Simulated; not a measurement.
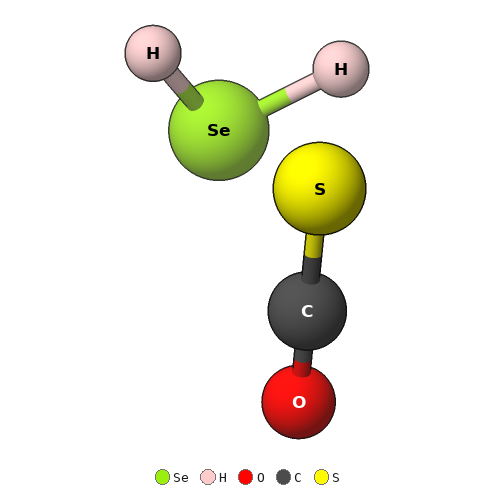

Geometry: a pair of rigid molecules at a changed separation. Properties computed with RKS PBE0-D4/def2-TZVPPD.

Q: Estimate the LUMO energy (Kohn–Sham orbital).

A: −0.89 eV.

Q: Give the HOMO energy (Kohn–Sham orbital) at this level.

A: −7.17 eV.

The PBE0-D4/def2-TZVPPD run behind this (6 atoms in its input) took 4.2 s (wall time) on 4 threads of Arm Neoverse N1. The host was shared, and the program was a development build.
